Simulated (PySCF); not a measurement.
## Electronic structure of C₅H₁₁NOSi (SMILES CC(C)(C)O[SiH2]C#N) in real space

```xyz
19

C    -0.5510   -0.8417    1.2380
C    -0.6282    0.0758    0.0166
C    -1.9303    0.8800    0.0301
C    -0.5198   -0.7420   -1.2692
O     0.4233    1.0186    0.0948
Si    1.9893    1.0284   -0.2545
C     2.8829   -0.4424    0.4978
N     3.4045   -1.3557    0.9531
H    -1.3634   -1.5627    1.2204
H     0.3971   -1.3752    1.2440
H    -0.6201   -0.2526    2.1493
H    -2.7874    0.2127    0.0191
H    -1.9746    1.5297   -0.8406
H    -1.9720    1.4978    0.9234
H    -0.4963   -0.0794   -2.1313
H    -1.3717   -1.4100   -1.3622
H     0.3928   -1.3343   -1.2583
H     2.4280    2.2454    0.4077
H     2.2870    0.9168   -1.6856
```

Geometry: GFN2-xTB.

Method: PBE0/pcSseg-1, SCF density, gas phase, non-relativistic in PySCF 2.14.0.

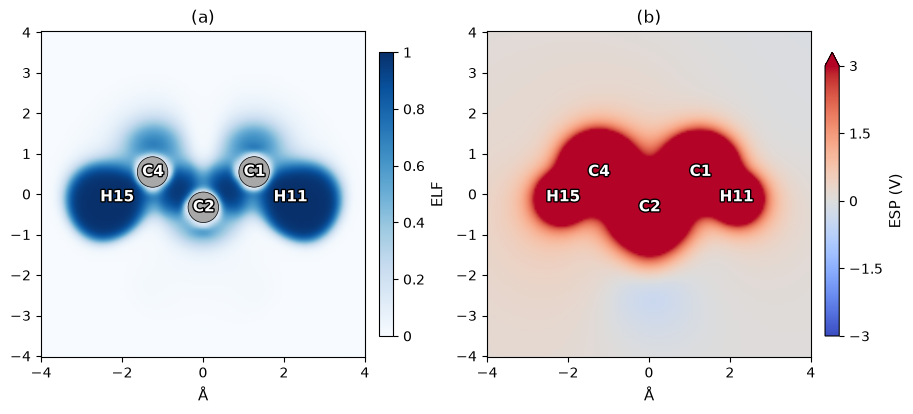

Figure 1. (a) electron localisation function; (b) molecular electrostatic potential on the plane of atoms C1, C2 and C4. Grey discs cover the atomic cores in the ELF map.

What do the fields say about this system?

Answer.
- The plane passes through C and H nuclei.
- C–C (1.53 Å): the ELF peaks at about 0.95 between the atoms (localised, covalent bonding).
- C–H (1.09 Å): the ELF climbs to about 1 towards the hydrogen, as it does in any bond to H (a covalent bond by its length).
- In this plane, outside the dense part of the molecule, the potential is most negative (−0.4 V) near C3, which lies off the plane.

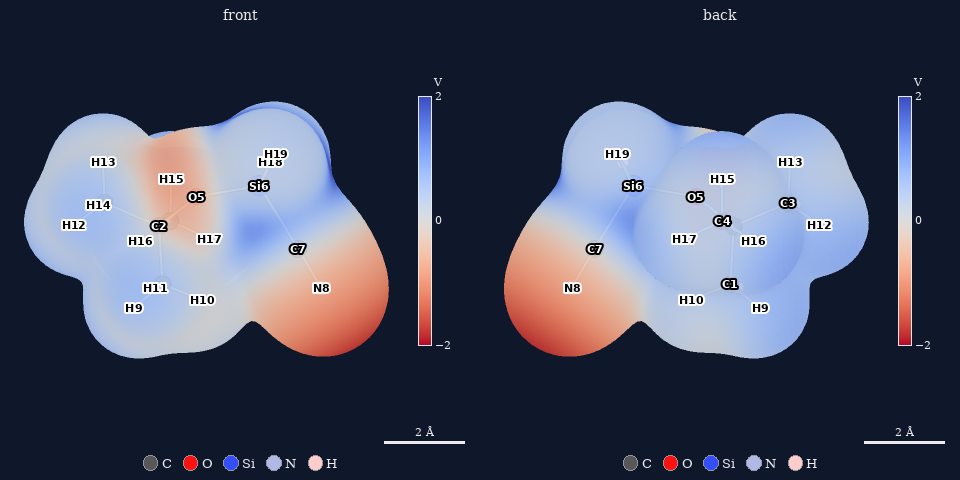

Figure 2. The molecular electrostatic potential painted on the density surface at 0.002 e/bohr³, seen from the front and from behind; red is negative and blue positive.

Describe the electrostatic potential map.

Answer. The most negative region (about −1.7 V) lies over N8, the most positive (about +1.7 V) over Si6. N8 is a likely acceptor of a hydrogen bond.

What dipole moment does the calculation give?

Answer. Its dipole moment is 3.44 D.

The PBE0/pcSseg-1 NMR shielding run behind this (19 atoms in its input) took 1.9 min of wall time on one thread (processor not recorded).
